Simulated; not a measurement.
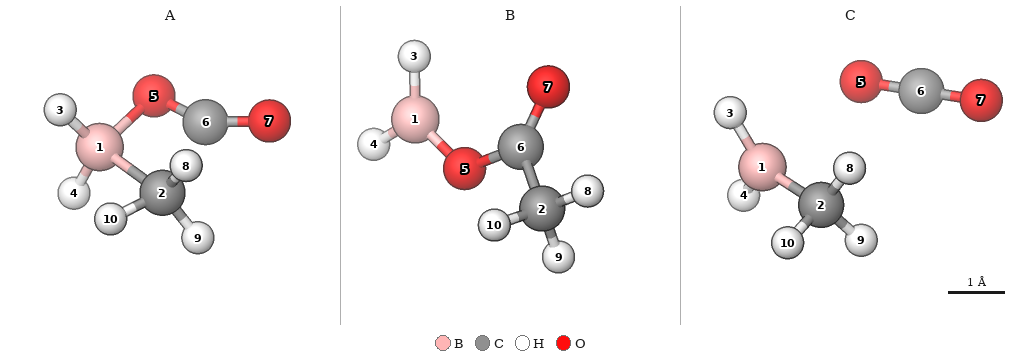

Three geometries of C$_{2}$H$_{5}$BO$_{2}$: a saddle point and the two minima that it joins, in shuffled order. Style: ball-and-stick. Shown from a free direction. Sticks join atoms that are closer than about 1.2 times the sum of their covalent radii (a little more with hydrogen).

Stationary points at PBE0-D4/def2-TZVP, single-point energies with CCSD(T)/CBS, PBE-QIDH, RPA@PBE (def2-TZVPP where no basis is named). The energies are electronic, without zero-point or thermal terms, and both ends are the minima reached downhill from the saddle, with any fragments still in contact. CCSD(T)/CBS stands for a frozen-core estimate: MP2 correlation extrapolated from def2-TZVPP and def2-QZVPP, CCSD(T) minus MP2 from the smaller set.

Question: Which frame is the transition state, what reaction does it lead through, and what barrier is to be expected?

Answer: Frame A is the saddle point. Counted by bonded pieces, C holds CH₅B + CO₂ and B holds C₂H₅BO₂. From C over the saddle to B, bonds form: B1–O5 (2.71 → 1.57 → 1.36 Å), C2–C6 (3.31 → 1.93 → 1.49 Å). A bond breaks: B1–C2 (1.55 → 1.77 → 3.62 Å). The saddle has one imaginary mode, 448i cm⁻¹. With CCSD(T)/CBS the barrier is 121.3 kJ/mol from C and 199.0 kJ/mol from B, and B lies 77.6 kJ/mol below C.

```csv
level,barrier from C (kJ/mol),barrier from B (kJ/mol),B less C (kJ/mol)
CCSD(T)/CBS,121.3,199.0,−77.6
PBE-QIDH,108.7,187.7,−79.0
RPA@PBE,123.4,188.0,−64.6
```

Against CCSD(T)/CBS, RPA@PBE comes closest on the barrier from C (+2.1 kJ/mol) and PBE-QIDH misses most (−12.6 kJ/mol).

Limits of the set-up: the start holds two separate molecules, 2.7 Å apart at their closest, whose relative position is a soft coordinate.

Time and hardware: 9 of the runs behind this (inputs of 10 atoms) took 6 s to 3 min of wall time each (median 7.5 s), on 4 threads of Intel Xeon at 2.5 GHz. Launch command: `dft run in.yaml --threads 4 --pin off --events-out ev --progress --plain --max-ram 9574MiB`. The hosts were shared, so the times are rough. The program was a development build.
